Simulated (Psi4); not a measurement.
**Excited-state calculation of SiH2O2**

SiH2O2, SMILES O[Si]O, computed with TDDFT (PBE0)/6-311+G**, RKS (Psi4 1.11).

The geometry comes from this level: PBE0-D4/def2-TZVP.

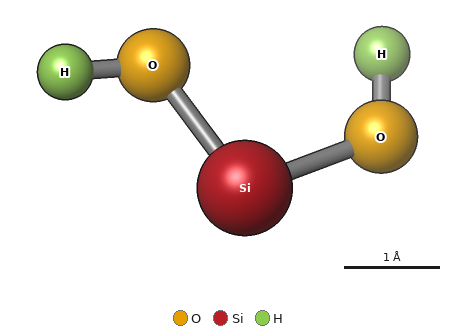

Figure 1. The input geometry (ball-and-stick view, seen at an oblique angle).

Key numbers

| quantity | value |
| --- | --- |
| outcome | converged |
| total energy | −440.976114 hartree |
| basis functions | 86 |
| HOMO | −7.27 eV |
| LUMO | −1.33 eV |
| dipole moment | 1.93 D |
| lowest excitation | 5.12 eV |
| hardware | 1 thread of Intel Xeon @ 2.50GHz (Skylake/Cascade Lake), 16 GiB of memory available, shared host |
| wall time | 51 s |
| peak memory | 0.9 GiB |

Input file (run.py)
```python
import psi4

psi4.set_memory('1600 MB')
psi4.set_num_threads(1)
psi4.set_output_file('output.dat', False)

molecule = psi4.geometry("""
0 1
O     -1.443200    -0.105600    -0.275000
Si    -0.212000    -0.791300     0.567700
O      1.036000     0.187500     0.068600
H     -1.231900     0.648900    -0.836100
H      1.901100    -0.013100     0.433400
symmetry c1
""")

psi4.set_options({
    'basis': '6-311+G**',
    'puream': True,
    'scf_type': 'pk',
    'dft_radial_points': 99,
    'dft_spherical_points': 590,
    'save_jk': True,
})

from psi4.driver.procrouting.response.scf_response import tdscf_excitations
energy_value, wavefunction = psi4.energy("pbe0", molecule=molecule, return_wfn=True)
states = tdscf_excitations(wavefunction, states=4, tda=False)
for k, s in enumerate(states, 1):
    print(f"root {k}: {s['EXCITATION ENERGY'] * 27.211386:.4f} eV  f = {s['OSCILLATOR STRENGTH (LEN)']:.4f}  {s['SYMMETRY']}")
print(f'pbe0 energy: {energy_value:.10f} Eh')
```

Run as:
```bash
python run.py
```

Log
```
Psi4 1.11 release

   => Loading Basis Set <=

    Name: 6-311+G**
    Role: ORBITAL
    Keyword: BASIS

         ---------------------------------------------------------
                                   SCF
                              RKS Reference
                        1 Threads,   1525 MiB Core
         ---------------------------------------------------------

  ==> Geometry <==

    Molecular point group: c1
    Full point group: C1

    Geometry (in Angstrom), charge = 0, multiplicity = 1:

       Center              X                  Y                   Z               Mass
    ------------   -----------------  -----------------  -----------------  -----------------
         O           -1.253310611428     0.220095381311    -0.471431543937    15.994914619570
         SI          -0.022110611428    -0.465604618689     0.371268456063    27.976926534650
         O            1.225889388572     0.513195381311    -0.127831543937    15.994914619570
         H           -1.042010611428     0.974595381311    -1.032531543937     1.007825032230
         H            2.090989388572     0.312595381311     0.236968456063     1.007825032230

  Running in c1 symmetry.

  Rotational constants: A =      0.88367  B =      0.29831  C =      0.22302 [cm^-1]
  Rotational constants: A =  26491.62964  B =   8942.99920  C =   6685.96318 [MHz]
  Nuclear repulsion =  103.646253627355790

  Charge       = 0
  Multiplicity = 1
  Electrons    = 32
  Nalpha       = 16
  Nbeta        = 16

  ==> Algorithm <==

  SCF Algorithm Type is PK.
  DIIS enabled.
  MOM disabled.
  Fractional occupation disabled.
  Guess Type is SAD.
  Energy threshold   = 1.00e-06
  Density threshold  = 1.00e-06
  Integral threshold = 1.00e-12

  ==> Primary Basis <==

  Basis Set: 6-311+G**
    Blend: 6-311+G**
    Number of shells: 42
    Number of basis functions: 86
    Number of Cartesian functions: 89
    Spherical Harmonics?: true
    Max angular momentum: 2

  ==> DFT Potential <==

   => LibXC <=

    Version 7.1.2

   => Composite Functional: PBE0 <=

    PBE0 Hyb-GGA Exchange-Correlation Functional

    Deriv               =              1
    GGA                 =           TRUE
    Meta                =          FALSE

    Exchange Hybrid     =           TRUE
    MP2 Hybrid          =          FALSE

   => Exchange Functionals <=

    0.7500   Perdew, Burke & Ernzerhof

   => Exact (HF) Exchange <=

    0.2500               HF

   => Correlation Functionals <=

    1.0000   Perdew, Burke & Ernzerhof

   => LibXC Density Thresholds  <==

    XC_HYB_GGA_XC_PBEH:  1.00E-15

   => Molecular Quadrature <=

    Radial Scheme          =       TREUTLER
    Pruning Scheme         =           NONE
    Nuclear Scheme         =       TREUTLER

    Blocking Scheme        =         OCTREE
    BS radius alpha        =              1
    Pruning alpha          =              1
    Radial Points          =             99
    Spherical Points       =            590
    Total Points           =         283133
    Total Blocks           =           2124
    Max Points             =            256
    Max Functions          =             86
    Weights Tolerance      =       1.00E-15

  ==> Integral Setup <==

  Using in-core PK algorithm.
   Calculation information:
      Number of atoms:                   5
      Number of AO shells:              42
      Number of primitives:             75
      Number of atomic orbitals:        89
      Number of basis functions:        86

      Integral cutoff                 1.00e-12
      Number of threads:                 1

  Performing in-core PK
  Using 13998822 doubles for integral storage.
  We computed 378082 shell quartets total.
  Whereas there are 408156 unique shell quartets.

  ==> DiskJK: Disk-Based J/K Matrices <==

    J tasked:                  Yes
    K tasked:                  Yes
    wK tasked:                  No
    Memory [MiB]:              579
    Schwarz Cutoff:          1E-12

  Cached 100.0% of DFT collocation blocks in 0.552 [GiB].

  Minimum eigenvalue in the overlap matrix is 1.6691348391E-03.
  Reciprocal condition number of the overlap matrix is 2.4777241129E-04.
    Using symmetric orthogonalization.

  ==> Pre-Iterations <==

  SCF Guess: Superposition of Atomic Densities via on-the-fly atomic UHF (no occupation information).

   -------------------------
    Irrep   Nso     Nmo
   -------------------------
     A         86      86
   -------------------------
    Total      86      86
   -------------------------

  ==> Iterations <==

                        Total Energy        Delta E     RMS |[F,P]|

   @RKS iter SAD:  -440.33024783810714   -4.40330e+02   0.00000e+00
   @RKS iter   1:  -440.64240998282139   -3.12162e-01   1.14963e-02 DIIS/ADIIS
   @RKS iter   2:  -439.90368818681230    7.38722e-01   1.90438e-02 DIIS/ADIIS
   @RKS iter   3:  -440.97274877215744   -1.06906e+00   1.18597e-03 DIIS/ADIIS
   @RKS iter   4:  -440.97583993302891   -3.09116e-03   3.36284e-04 DIIS/ADIIS
   @RKS iter   5:  -440.97605997124782   -2.20038e-04   1.41439e-04 DIIS/ADIIS
   @RKS iter   6:  -440.97610765212090   -4.76809e-05   5.01974e-05 DIIS
   @RKS iter   7:  -440.97611442695296   -6.77483e-06   4.84309e-06 DIIS
   @RKS iter   8:  -440.97611449449352   -6.75406e-08   5.45909e-07 DIIS
  Energy and wave function converged.

  ==> Post-Iterations <==

   Electrons on quadrature grid:
      Ntotal   =   32.0000001631 ; deviation = 1.631e-07

    Orbital Energies [Eh]
    ---------------------

    Doubly Occupied:

       1A    -66.277775     2A    -19.224261     3A    -19.217102
       4A     -5.359362     5A     -3.695191     6A     -3.693363
       7A     -3.689424     8A     -1.063498     9A     -1.035543
      10A     -0.594291    11A     -0.550763    12A     -0.428612
      13A     -0.398561    14A     -0.389864    15A     -0.356198
      16A     -0.267049

    Virtual:

      17A     -0.048761    18A     -0.004560    19A      0.008434
      20A      0.039120    21A      0.055315    22A      0.082473
      23A      0.102518    24A      0.118217    25A      0.146141
      26A      0.179977    27A      0.183683    28A      0.191425
      29A      0.201185    30A      0.232714    31A      0.258823
      32A      0.287344    33A      0.291812    34A      0.330578
      35A      0.333191    36A      0.350418    37A      0.500455
      38A      0.522162    39A      0.538411    40A      0.626151
      41A      0.634774    42A      0.671275    43A      0.867332
      44A      0.921387    45A      0.977176    46A      1.042740
      47A      1.056710    48A      1.058696    49A      1.117577
      50A      1.155667    51A      1.228730    52A      1.241458
      53A      1.276337    54A      1.378849    55A      1.403993
      56A      1.418461    57A      1.449172    58A      1.645697
      59A      1.707066    60A      2.031260    61A      2.067649
      62A      2.470910    63A      2.538412    64A      2.852958
      65A      2.885765    66A      3.000994    67A      3.100537
      68A      3.105011    69A      3.112790    70A      3.223999
      71A      3.378162    72A      3.810470    73A      3.841346
      74A      4.972919    75A      4.976523    76A      4.984808
      77A      5.060109    78A      5.506364    79A      5.518632
      80A      5.713465    81A     11.340187    82A     11.472807
      83A     11.512990    84A     49.981384    85A     49.998064
      86A    141.275681

    Final Occupation by Irrep:
              A
    DOCC [    16 ]
    NA   [    16 ]
    NB   [    16 ]

  @RKS Final Energy:  -440.97611449449352

   => Energetics <=

    Nuclear Repulsion Energy =            103.6462536273557902
    One-Electron Energy =                -816.0036274208857776
    Two-Electron Energy =                 300.6046131121323128
    DFT Exchange-Correlation Energy =     -29.2233538130958586
    Empirical Dispersion Energy =           0.0000000000000000
    VV10 Nonlocal Energy =                  0.0000000000000000
    Total Energy =                       -440.9761144944935154

Computation Completed

Properties will be evaluated at   0.000000,   0.000000,   0.000000 [a0]

Properties computed using the SCF density matrix

 Multipole Moments:

 ------------------------------------------------------------------------------------
     Multipole            Electronic (a.u.)      Nuclear  (a.u.)        Total (a.u.)
 ------------------------------------------------------------------------------------

 L = 1.  Multiply by 2.5417464519 to convert [e a0] to [Debye]
 Dipole X            :         -0.2505151            0.9827718            0.7322567
 Dipole Y            :         -1.0006862            1.2000747            0.1993885
 Dipole Z            :          0.7504608           -0.7406014            0.0098594
 Magnitude           :                                                    0.7589815

 ------------------------------------------------------------------------------------

	total time  =          9 seconds =       0.15 minutes

******************************************************************************************
**********                               WARNING                                **********
**********       The names of excited state variables changed between 1.5       **********
**********     and 1.6. For a quick solution, remove the symmetry specifier     **********
**********   from the variable name. For full details, see 'Notes on Psivars'   **********
**********                        in the documentation.                         **********
******************************************************************************************

         ---------------------------------------------------------
                         TDSCF excitation energies
         ---------------------------------------------------------

  ==> Options <==

     Residual threshold  : 1.0000e-04
     Initial guess       : denominators
     Reference           : RHF
     Solver type         : RPA (Hamiltonian)

  ==> Requested Excitations <==

      4 singlet states with A symmetry

  ==> Seeking the lowest 4 singlet states with A symmetry

                        Generalized Hamiltonian Solver

  ==> Options <==

    Max number of iterations        = 60
    Eigenvector tolerance           = 1.0000e-04
    Max number of expansion vectors = 800

  => Iterations <=
                              Max[D[value]]     Max[|R|]   # vectors
  HamiltonianSolver iter   1:   2.72215e-01  1.72677e-01     16
  HamiltonianSolver iter   2:   9.45512e-03  5.71643e-02     24
  HamiltonianSolver iter   3:   9.44104e-04  2.81507e-02     32
  HamiltonianSolver iter   4:   1.79988e-04  9.87528e-03     40
  HamiltonianSolver iter   5:   1.23653e-05  3.17847e-03     48
  HamiltonianSolver iter   6:   8.66399e-07  9.35500e-04     56
  HamiltonianSolver iter   7:   7.46097e-08  3.11416e-04     64
  HamiltonianSolver iter   8:   7.46464e-09  9.18342e-05     66      Converged

******************************************************************************************
**********                               WARNING                                **********
**********  Length-gauge rotatory strengths are **NOT** gauge-origin invariant  **********
******************************************************************************************

                                    Excitation Energy         Total Energy        Oscillator Strength             Rotatory Strength
     #   Sym: GS->ES (Trans)        au              eV              au          au (length)    au (velocity)    au (length)    au (velocity)
    ---- -------------------- --------------- --------------- --------------- --------------- --------------- --------------- ---------------
     1        A->A (1 A)       0.18809         5.11814        -440.78803       0.1458          0.1402         -0.0000         -0.0000
     2        A->A (1 A)       0.22646         6.16232        -440.74965       0.1360          0.1397         -0.0000         -0.0000
     3        A->A (1 A)       0.24060         6.54708        -440.73551       0.1620          0.1705          0.0000          0.0000
     4        A->A (1 A)       0.26640         7.24921        -440.70971       0.1191          0.1124         -0.0001         -0.0001

Contributing excitations and de-excitations
Only contributions with abs(coeff) > 1.00e-01 will be printed:

Excited State    1 (1 A):   0.18809 au   242.24 nm f = 0.1458
  Sums of squares: Xssq =  1.015993e+00; Yssq =  1.599335e-02; Xssq - Yssq =  1.000000e+00
     16a  ->  17a     0.995019 (99.006%)
     16a  <-  17a    -0.104818 ( 1.099%)

Excited State    2 (1 A):   0.22646 au   201.20 nm f = 0.1360
  Sums of squares: Xssq =  1.002833e+00; Yssq =  2.832822e-03; Xssq - Yssq =  1.000000e+00
     15a  ->  17a    -0.140015 ( 1.960%)
     16a  ->  18a     0.982710 (96.572%)

Excited State    3 (1 A):   0.24060 au   189.37 nm f = 0.1620
  Sums of squares: Xssq =  1.001661e+00; Yssq =  1.661439e-03; Xssq - Yssq =  1.000000e+00
     15a  ->  17a     0.203270 ( 4.132%)
     16a  ->  19a    -0.969686 (94.029%)
     16a  ->  20a     0.101964 ( 1.040%)

Excited State    4 (1 A):   0.26640 au   171.03 nm f = 0.1191
  Sums of squares: Xssq =  1.002175e+00; Yssq =  2.174855e-03; Xssq - Yssq =  1.000000e+00
     15a  ->  17a     0.644482 (41.536%)
     16a  ->  20a    -0.742937 (55.196%)

******************************************************************************************
**********                               WARNING                                **********
**********       The names of excited state variables changed between 1.5       **********
**********     and 1.6. For a quick solution, remove the symmetry specifier     **********
**********   from the variable name. For full details, see 'Notes on Psivars'   **********
**********                        in the documentation.                         **********
******************************************************************************************
```

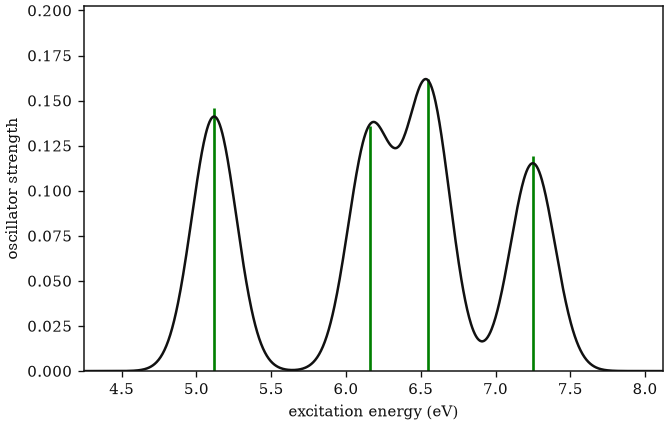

Figure 2. Computed excitations as sticks (degenerate states added up, dark ones marked on the axis), with a Gaussian envelope of 0.35 eV full width at half maximum, scaled to the tallest. Of the 4 states the lowest lies at 5.12 eV (f = 0.146); the strongest line is at 6.55 eV, or 189 nm (f = 0.162).

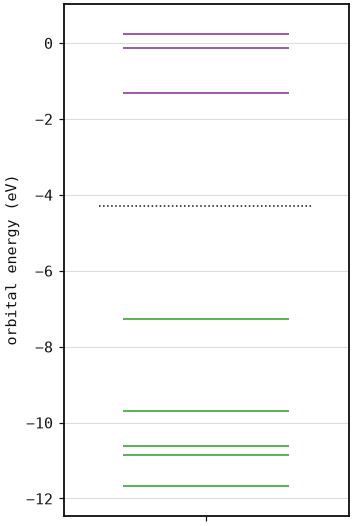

Figure 3. Orbital energies near the frontier; the dotted line parts filled from empty levels, and levels within 0.02 eV of each other stand side by side. Highest filled −7.27 eV, lowest empty −1.33 eV, 5.94 eV apart.
